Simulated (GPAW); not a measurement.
## STM contrast on WGe2As4 monolayer

Aim: Tersoff-Hamann images of WGe2As4 monolayer at several biases.

Program: GPAW 26.7.0. Level of theory: GPAW, PAW setups; layer in a repeated cell with vacuum, relaxation of atoms and in-plane cell, in the first sound run; inputs show where later runs differ. Results are calculated unless marked as measured.

### Step 1. The structure

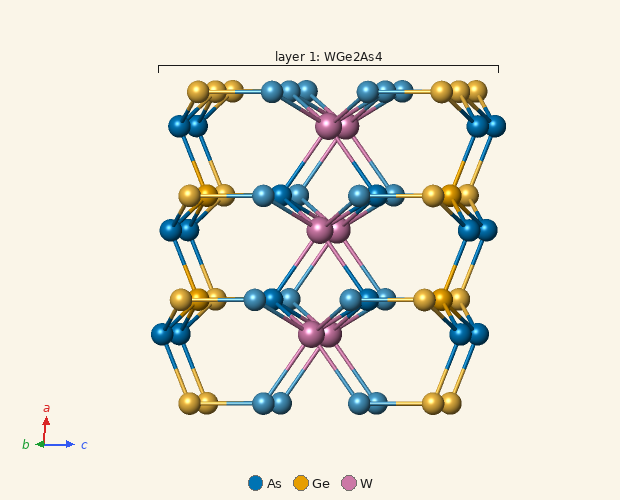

The cell as given, from the side, with the c axis across the page (arsenic blue, germanium orange, tungsten pink). 2×1×1 cells are drawn. Some periodic images of atoms are drawn too.

The cell holds 7 atoms: 4 As, 2 Ge and 1 W. Its edges and angles: a = 3.730 Å, b = 3.730 Å, c = 27.378 Å, α = 90.0°, β = 90.0°, γ = 120.0°. Vacuum lies along c.

### Step 2. Relaxation

The atoms are relaxed first, since the surface dipole, and with it the work function, follows the positions of the outer layers.

Input file run.py:

```python
import json
import numpy as np
from ase import Atoms
from ase.filters import FrechetCellFilter
from ase.optimize import BFGS
from gpaw import GPAW, PW

slab = Atoms(
    ['As', 'Ge', 'As', 'W', 'As', 'Ge', 'As'],
    positions=[
        [0.00000, 0.00000, 9.00000],
        [-0.00000, 2.15352, 9.86300],
        [-0.00000, 2.15352, 12.18300],
        [0.00000, 0.00000, 13.68924],
        [-0.00000, 2.15352, 15.19547],
        [-0.00000, 2.15352, 17.51547],
        [0.00000, 0.00000, 18.37847]],
    cell=[[3.73, 0.0, 0.0], [-1.865, 3.23027, 0.0], [0.0, 0.0, 27.3785]],
    pbc=[True, True, True])

slab.calc = GPAW(mode=PW(600), xc='PBE', kpts={'size': (9, 9, 1), 'gamma': True},
                 occupations={'name': 'fermi-dirac', 'width': 0.05}, nbands='200%',
                 convergence={'density': 1e-05}, maxiter=200,
                 symmetry={'tolerance': 1e-3}, txt='slab.txt')
result = {}
# The in-plane cell is free; stress needs a cell that repeats along all three vectors
path = []
opt = BFGS(FrechetCellFilter(slab, mask=[1, 1, 0, 0, 0, 1]), maxstep=0.2)
opt.attach(lambda: path.append((slab.get_potential_energy(), slab.positions.tolist(), slab.get_forces().tolist())))
result['relaxed'] = bool(opt.run(fmax=0.02, steps=45))
result['path'] = path
result['cell'] = slab.cell.tolist()
print('in-plane lattice', slab.cell.cellpar().round(4)[[0, 1, 5]])
energy = slab.get_potential_energy()
fermi = slab.calc.get_fermi_level()
v = slab.calc.get_electrostatic_potential().mean((0, 1)) - fermi
n = slab.calc.get_pseudo_density().mean((0, 1))
L = slab.cell[2, 2]
z = np.arange(len(v)) * L / len(v)
low, high = slab.positions[:, 2].min(), slab.positions[:, 2].max()
below, above = np.interp([low - 6.8, high + 6.8], z, v)
slopes = [np.interp(x, z, np.gradient(v, z)) for x in (low - 6.8, high + 6.8)]
eps = np.array([[slab.calc.get_eigenvalues(k, s) for k in range(len(slab.calc.get_ibz_k_points()))]
                for s in range(slab.calc.get_number_of_spins())]) - fermi
top, bottom = eps[eps < 0].max(), eps[eps > 0].min()
dipole = slab.get_dipole_moment()[2]
print(f'energy {energy:.4f} eV, Fermi level {fermi:.4f} eV, dipole {dipole:.5f} e A')
print(f'potential 6.8 A off the faces, from the Fermi level: lower {below:.4f} eV, upper {above:.4f} eV')
print(f'slope of the potential there: lower {slopes[0]:.5f}, upper {slopes[1]:.5f} eV/A')
print(f'nearest levels on the mesh: {top:.4f} and {bottom:.4f} eV')
print('magnetic moment', round(slab.get_magnetic_moment(), 3))
result.update(energy=energy, fermi=fermi, dipole=dipole, below=below, above=above, slopes=slopes, edges=[top, bottom],
              z=z.tolist(), v=v.tolist(), n=n.tolist(), positions=slab.positions.tolist(),
              forces=slab.get_forces(apply_constraint=False).tolist(), moments=slab.get_magnetic_moments().tolist())
json.dump(result, open('result.json', 'w'))
```

On the command line:

```sh
OMP_NUM_THREADS=1 OPENBLAS_NUM_THREADS=1 python run.py
```

The program printed:

```text
Step          Energy          fmax
BFGS:    0      -37.916858        2.967054
BFGS:    1      -38.327607        2.427704
BFGS:    2      -38.899181        0.648674
BFGS:    3      -38.921417        0.459880
BFGS:    4      -38.954738        0.560599
BFGS:    5      -39.022530        0.592535
BFGS:    6      -39.080398        0.445196
BFGS:    7      -39.107258        0.313222
BFGS:    8      -39.114457        0.233044
BFGS:    9      -39.117574        0.196885
BFGS:   10      -39.120126        0.147808
BFGS:   11      -39.123051        0.188553
BFGS:   12      -39.125840        0.168222
BFGS:   13      -39.127578        0.092803
BFGS:   14      -39.128132        0.036257
BFGS:   15      -39.128218        0.006967
in-plane lattice [  3.6856   3.6856 120.    ]
energy -39.1281 eV, Fermi level 0.7744 eV, dipole 0.00092 e A
potential 6.8 A off the faces, from the Fermi level: lower 4.6103 eV, upper 4.6116 eV
slope of the potential there: lower -0.00051, upper -0.00024 eV/A
nearest levels on the mesh: -0.2977 and 0.2768 eV
magnetic moment 0.0
```

The job ended after 30 min (1 thread of Arm Neoverse V2, shared host; peak memory 0.8 GiB).

Numbers from this step:

```
dipole along the normal                    : 9.24e-4 e·Å
levels nearest the Fermi level on the mesh : -0.2977, 0.2768 eV from the Fermi level
```

The electrostatic potential energy of an electron (without an applied field's), less the Fermi level, planar mean oscillates, so the rows of the table below give means over windows of 1.8 Å about each position, cut where the curve ends. Its maxima inside the range that stand out by 2 % of the span (Å: eV): 9.2: -8.97, 11.0: 1.91, 12.8: -6.66, 14.5: -6.66, 16.3: 1.92, 18.2: -8.97. Its minima: 8.6: -14.0, 9.8: -13.6, 12.2: -12.9, 13.7: -17.4, 15.1: -12.9, 17.6: -13.6, 18.7: -14.0.

The electrostatic potential energy of an electron (without an applied field's), less the Fermi level, planar mean by z; means over each step:

```csv
z (Å),"electrostatic potential energy of an electron (without an applied field's), less the Fermi level, planar mean (eV)"
0.90,4.61
2.70,4.61
4.50,4.61
6.30,4.43
8.10,-5.29
9.90,-7.60
11.70,-4.79
13.50,-11.5
15.30,-6.69
17.10,-5.25
18.90,-7.89
20.70,4.09
22.50,4.61
24.30,4.61
26.10,4.61
```

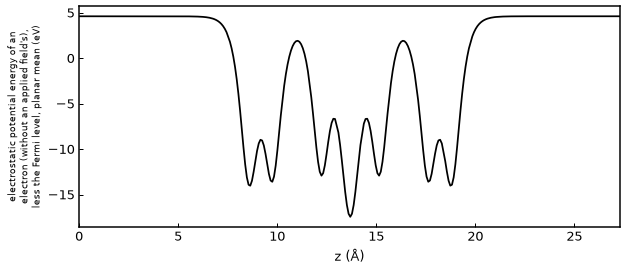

Electrostatic potential energy of an electron (without an applied field's), less the Fermi level, planar mean, plotted against z.

The pseudo valence density, planar mean oscillates, so the rows of the table below give means over windows of 2.5 Å about each position, cut where the curve ends. Its maxima inside the range that stand out by 2 % of the span (Å: e/Å³): 8.2: 0.247, 9.2: 0.415, 10.3: 0.219, 11.8: 0.245, 13.7: 1.15, 15.6: 0.245, 17.1: 0.219, 18.1: 0.415, 19.2: 0.247. Its minima: 8.6: 0.171, 9.8: 0.0607, 11.0: 0.112, 12.1: 0.174, 15.2: 0.174, 16.4: 0.112, 17.6: 0.0607, 18.8: 0.171.

Table of pseudo valence density, planar mean by z; means over each step:

```csv
z (Å),"pseudo valence density, planar mean (e/Å³)"
2.5,0
5.0,4.0e-4
7.5,0.108
10.0,0.209
12.5,0.423
15.0,0.376
17.5,0.214
20.0,0.0974
22.5,2.8e-4
25.0,0
```

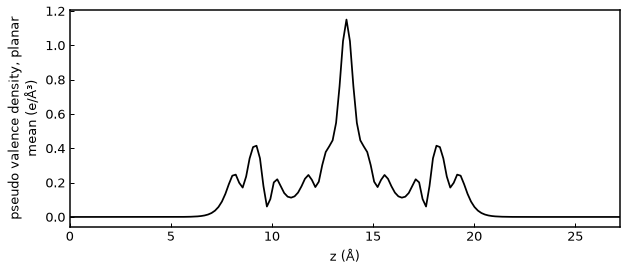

Pseudo valence density, planar mean against z.

The relaxation lowered the energy of the cell by 1.21 eV (energies extrapolated to zero smearing; the optimiser's log prints free energies). The largest force left on a free atom is 0.0070 eV/Å.

### Step 3. The slab's potential

The work function is the vacuum plateau of the electrostatic potential less the Fermi level; a dipole layer lets the two faces have plateaus of their own.

This step: GPAW, PAW setups; slab in vacuum (GPAW 26.7.0).

The cell differs from the one that the last finished run ended in (c 27.378 → 28.231 Å).

Input file run.py:

```python
import json
import numpy as np
from ase import Atoms
from ase.dft.stm import STM
from gpaw import GPAW, PW

slab = Atoms(
    ['As', 'Ge', 'As', 'W', 'As', 'Ge', 'As'],
    positions=[
        [-0.00000, 0.00000, 9.00000],
        [-0.00000, 2.12788, 10.18517],
        [-0.00000, 2.12788, 12.65129],
        [-0.00000, 0.00000, 14.11543],
        [-0.00000, 2.12788, 15.57956],
        [-0.00000, 2.12788, 18.04568],
        [0.00000, -0.00000, 19.23085]],
    cell=[[3.68559, -0.0, 0.0], [-1.8428, 3.19181, 0.0], [0.0, 0.0, 28.2308]],
    pbc=[True, True, False])

slab.calc = GPAW(mode=PW(400), xc='PBE', kpts={'size': (9, 9, 1), 'gamma': True},
                 occupations={'name': 'fermi-dirac', 'width': 0.05}, nbands='200%',
                 convergence={'density': 1e-05}, maxiter=200,
                 poissonsolver={'dipolelayer': 'xy'},
                 symmetry={'tolerance': 1e-3}, txt='slab.txt')
result = {}
energy = slab.get_potential_energy()
fermi = slab.calc.get_fermi_level()
v = slab.calc.get_electrostatic_potential().mean((0, 1)) - fermi
n = slab.calc.get_pseudo_density().mean((0, 1))
L = slab.cell[2, 2]
z = np.arange(len(v)) * L / len(v)
low, high = slab.positions[:, 2].min(), slab.positions[:, 2].max()
below, above = np.interp([low - 6.8, high + 6.8], z, v)
slopes = [np.interp(x, z, np.gradient(v, z)) for x in (low - 6.8, high + 6.8)]
eps = np.array([[slab.calc.get_eigenvalues(k, s) for k in range(len(slab.calc.get_ibz_k_points()))]
                for s in range(slab.calc.get_number_of_spins())]) - fermi
top, bottom = eps[eps < 0].max(), eps[eps > 0].min()
dipole = slab.get_dipole_moment()[2]
print(f'energy {energy:.4f} eV, Fermi level {fermi:.4f} eV, dipole {dipole:.5f} e A')
print(f'potential 6.8 A off the faces, from the Fermi level: lower {below:.4f} eV, upper {above:.4f} eV')
print(f'slope of the potential there: lower {slopes[0]:.5f}, upper {slopes[1]:.5f} eV/A')
print(f'nearest levels on the mesh: {top:.4f} and {bottom:.4f} eV')
print('magnetic moment', round(slab.get_magnetic_moment(), 3))
result.update(energy=energy, fermi=fermi, dipole=dipole, below=below, above=above, slopes=slopes, edges=[top, bottom],
              z=z.tolist(), v=v.tolist(), n=n.tolist(), positions=slab.positions.tolist(),
              forces=slab.get_forces(apply_constraint=False).tolist(), moments=slab.get_magnetic_moments().tolist())

# Images need the states of the whole zone, up to time reversal
slab.calc = slab.calc.fixed_density(symmetry={'point_group': False}, txt='states.txt', nbands='290%',
                                    convergence={'bands': 'CBM+1.8'})
stm = STM(slab)
result['stm'] = []
for bias in [-2.0, -1.0, 1.5]:
    height = high + 3.5
    current = stm.get_averaged_current(bias, height)
    x, y, h = stm.scan(bias, current)
    i, f = divmod(height / L * stm.ldos.shape[2], 1)
    I = abs((1 - f) * stm.ldos[:, :, int(i)] + f * stm.ldos[:, :, int(i) + 1])
    print(f'bias {bias} V: mean current at 3.5 A {current:.4e}, corrugation {np.ptp(h):.4f} A')
    result['stm'].append(dict(bias=bias, current=current, h=(h - high).tolist(), I=I.tolist()))
json.dump(result, open('result.json', 'w'))
```

The program printed:

```text
energy -39.1070 eV, Fermi level 0.6120 eV, dipole 0.00286 e A
potential 6.8 A off the faces, from the Fermi level: lower 4.6202 eV, upper 4.6016 eV
slope of the potential there: lower -0.00018, upper 0.00018 eV/A
nearest levels on the mesh: -0.2976 and 0.2767 eV
magnetic moment 0.0
bias -2.0 V: mean current at 3.5 A 3.1024e-05, corrugation 0.3082 A
bias -1.0 V: mean current at 3.5 A 6.4542e-06, corrugation 0.2001 A
bias 1.5 V: mean current at 3.5 A 3.2508e-05, corrugation 0.2801 A
```

The job ended after 4.7 min (1 thread; peak memory 0.64 GiB).

This step gave:

```yaml
dipole_along_the_normal: 0.002862 e·Å
levels_nearest_the_fermi_level_on_the_mesh: -0.2976, 0.2767 eV from the Fermi level
upper_work_function: 4.602 eV
lower_work_function: 4.620 eV
corrugation_minus_2: 0.3082 Å
corrugation_minus_1: 0.2001 Å
corrugation_1p5: 0.2801 Å
upper_ionisation_energy: 4.899 eV
```

The electrostatic potential energy of an electron (without an applied field's), less the Fermi level, planar mean oscillates, so the rows of the table below give means over windows of 1.78 Å about each position, cut where the curve ends. Its maxima inside the range that stand out by 2 % of the span (Å: eV): 9.6: -8.94, 11.4: 1.90, 13.3: -6.62, 15.0: -6.63, 16.8: 1.89, 18.6: -8.95. Its minima: 9.0: -14.0, 10.1: -13.6, 12.7: -12.9, 14.1: -17.4, 15.6: -12.9, 18.1: -13.6, 19.2: -14.0.

Table of electrostatic potential energy of an electron (without an applied field's), less the Fermi level, planar mean by z; means over each step:

```csv
z (Å),"electrostatic potential energy of an electron (without an applied field's), less the Fermi level, planar mean (eV)"
0.89,4.62
2.67,4.62
4.45,4.62
6.23,4.58
8.01,-0.405
9.79,-11.1
11.57,-1.47
13.35,-11.4
15.13,-10.2
16.91,-1.38
18.69,-11.6
20.47,1.70
22.25,4.58
24.03,4.60
25.81,4.60
27.59,4.60
```

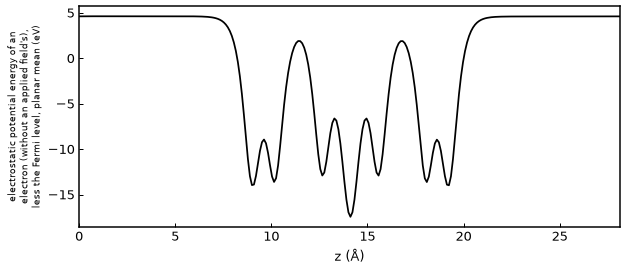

Electrostatic potential energy of an electron (without an applied field's), less the Fermi level, planar mean against z.

The pseudo valence density, planar mean oscillates, so the rows of the table below give means over windows of 1.05 Å about each position, cut where the curve ends. Its maxima inside the range that stand out by 2 % of the span (Å: e/Å³): 8.6: 0.252, 9.6: 0.419, 10.7: 0.222, 12.1: 0.236, 14.2: 1.10, 16.1: 0.236, 17.6: 0.222, 18.6: 0.419, 19.7: 0.252. Its minima: 9.0: 0.172, 10.2: 0.0596, 11.3: 0.114, 12.5: 0.178, 15.7: 0.178, 16.9: 0.114, 18.0: 0.0596, 19.2: 0.172.

Pseudo valence density, planar mean against z; means over each step:

```csv
z (Å),"pseudo valence density, planar mean (e/Å³)"
4.73,1.8e-5
5.78,3.2e-4
6.83,0.00602
7.88,0.0920
8.93,0.245
9.98,0.243
11.03,0.154
12.08,0.191
13.13,0.371
14.18,0.859
15.23,0.328
16.28,0.182
17.33,0.157
18.38,0.266
19.43,0.228
20.48,0.0717
21.53,0.00437
22.58,2.3e-4
23.63,1.3e-5
```

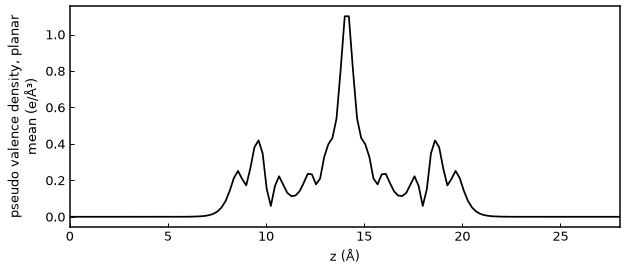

Pseudo valence density, planar mean against z.

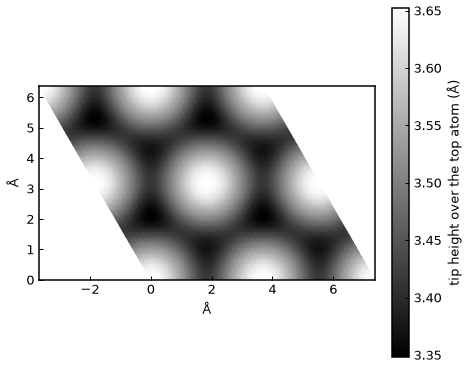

Tip height over the top atom over a1 and a2. Sample bias -2 V, constant current at the mean current 3.5 Å over the top atom. The cell is repeated, with its origin at the lower left corner.

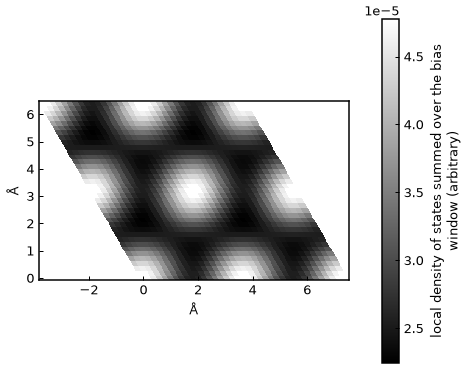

Local density of states summed over the bias window over a1 and a2. Sample bias -2 V, constant height 3.5 Å over the top atom. The cell is repeated, with its origin at the lower left corner.

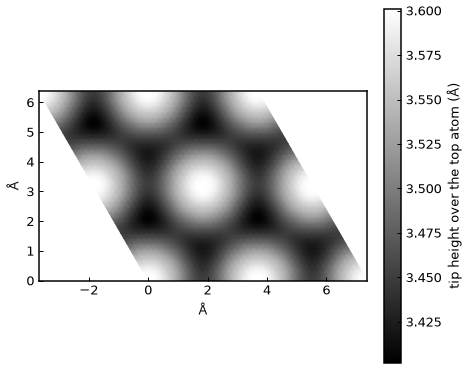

Tip height over the top atom over a1 and a2. Sample bias -1 V, constant current at the mean current 3.5 Å over the top atom. The cell is repeated, with its origin at the lower left corner.

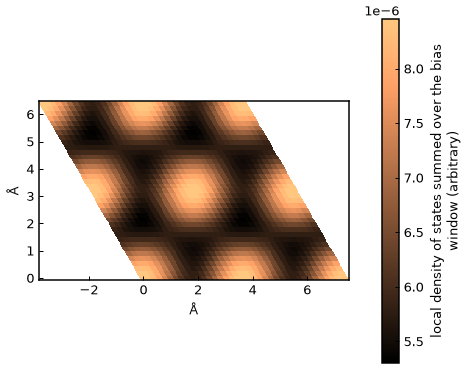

Local density of states summed over the bias window over a1 and a2. Sample bias -1 V, constant height 3.5 Å over the top atom. The cell is repeated, with its origin at the lower left corner.

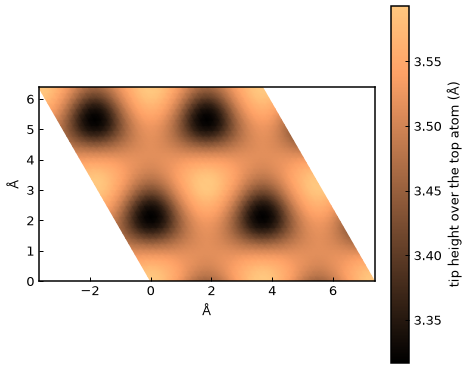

Tip height over the top atom over a1 and a2. Sample bias 1.5 V, constant current at the mean current 3.5 Å over the top atom. The cell is repeated, with its origin at the lower left corner.

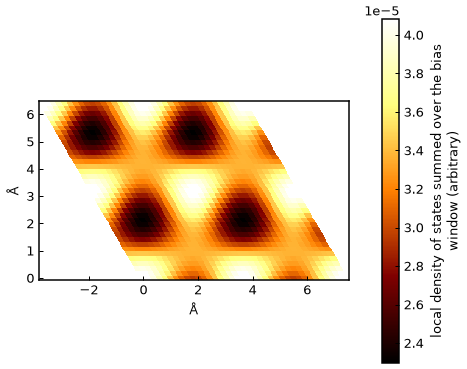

Local density of states summed over the bias window over a1 and a2. Sample bias 1.5 V, constant height 3.5 Å over the top atom. The cell is repeated, with its origin at the lower left corner.

The layer is gapped, so the Fermi level lies somewhere inside the gap, set by smearing and numerics, and these work functions are no property of the material; the band edges below the vacuum level are. The potential is flat to 1.8e-4 eV/Å where it is read, so the vacuum is wide enough.

### Step 4. A changed run

One more run, with changed settings.

Edit run.py of step 3 so:

```diff
@@ -3,4 +3,3 @@
 from ase import Atoms
-from ase.dft.stm import STM
-from gpaw import GPAW, PW
+from gpaw import GPAW
 
@@ -19,5 +18,5 @@
 
-slab.calc = GPAW(mode=PW(400), xc='PBE', kpts={'size': (9, 9, 1), 'gamma': True},
+slab.calc = GPAW(mode='fd', h=0.4, xc='PBE', kpts={'size': (9, 9, 1), 'gamma': True},
                  occupations={'name': 'fermi-dirac', 'width': 0.05}, nbands='200%',
-                 convergence={'density': 1e-05}, maxiter=200,
+                 convergence={'density': 1e-05}, maxiter=75,
                  poissonsolver={'dipolelayer': 'xy'},
@@ -46,16 +45,2 @@
               forces=slab.get_forces(apply_constraint=False).tolist(), moments=slab.get_magnetic_moments().tolist())
-
-# Images need the states of the whole zone, up to time reversal
-slab.calc = slab.calc.fixed_density(symmetry={'point_group': False}, txt='states.txt', nbands='290%',
-                                    convergence={'bands': 'CBM+1.8'})
-stm = STM(slab)
-result['stm'] = []
-for bias in [-2.0, -1.0, 1.5]:
-    height = high + 3.5
-    current = stm.get_averaged_current(bias, height)
-    x, y, h = stm.scan(bias, current)
-    i, f = divmod(height / L * stm.ldos.shape[2], 1)
-    I = abs((1 - f) * stm.ldos[:, :, int(i)] + f * stm.ldos[:, :, int(i) + 1])
-    print(f'bias {bias} V: mean current at 3.5 A {current:.4e}, corrugation {np.ptp(h):.4f} A')
-    result['stm'].append(dict(bias=bias, current=current, h=(h - high).tolist(), I=I.tolist()))
 json.dump(result, open('result.json', 'w'))
```

The program printed:

```text
energy -38.6203 eV, Fermi level -4.6411 eV, dipole 0.00122 e A
potential 6.8 A off the faces, from the Fermi level: lower 4.6505 eV, upper 4.6317 eV
slope of the potential there: lower -0.00000, upper 0.00000 eV/A
nearest levels on the mesh: -0.3000 and 0.2875 eV
magnetic moment 0.0
```

It took 23 s on 1 thread; peak memory 0.19 GiB.

The run finished. A setting was moved off its sound value on purpose, so it serves as a test and not as the result.

The fault put into the input: a grid far too coarse (mode = "fd" and h = 0.4).

Side by side:

```csv
quantity,this run,sound run,difference
upper work function (eV),4.6317,4.6016,0.0302
lower work function (eV),4.6505,4.6202,0.0302
upper ionisation energy (eV),4.9317,4.8992,0.0326
```

One result that differs is the upper ionisation energy, 4.93 eV against 4.90 eV.

### Step 5. Outcome

* work function, upper and lower face (Fermi level placed in the gap by the smearing): 4.602 and 4.620 eV
* ionisation energy from the upper face (highest filled level on the mesh): 4.90 eV
* electron affinity from the upper face (lowest empty Kohn-Sham level on the mesh): 4.32 eV
* dipole along the normal: 0.0029 e Å, near the numerical noise
* corrugation at -2 V: 0.308 Å
* corrugation at -1 V: 0.200 Å
* corrugation at 1.5 V: 0.280 Å

What this shows: The corrugation at constant current is largest at -2 V, where the tip height varies by 0.31 Å over the cell. Negative sample bias images filled states, positive bias empty ones. The levels nearest the Fermi level on the mesh lie 0.574 eV apart, so the slab is gapped there: the smearing puts the Fermi level inside the gap, and from either face the ionisation energy is the work function plus 0.30 eV. Both are Kohn-Sham levels on the mesh, and semilocal gaps are too small, so the affinity tends to come out too large and the ionisation energy too small. The images are of Tersoff-Hamann type: an s-wave tip, no tip-sample forces, heights closer than in a microscope. With elements this heavy, spin-orbit coupling can move band edges by tenths of an eV. Biases count from a Fermi level whose place in the gap is arbitrary, so only their reach past the band edges has a meaning. The small printed dipole stands for a step of -44 meV from the lower to the upper face, and the probes find -19 meV; values this small are near the numerical noise of both. The layer's cell and atoms come from the relaxation; spin-orbit coupling and temperature are left out.

[Logs are printed without paths, hosts, clocks, repeated set-up lines and the standing remarks that a program may print on its own settings, such as how far it seeks lower states.]

[Hosts, paths, dates, database ids (printed as entryN), source tags and the programs' standing remarks are cut or masked in the printed files.]
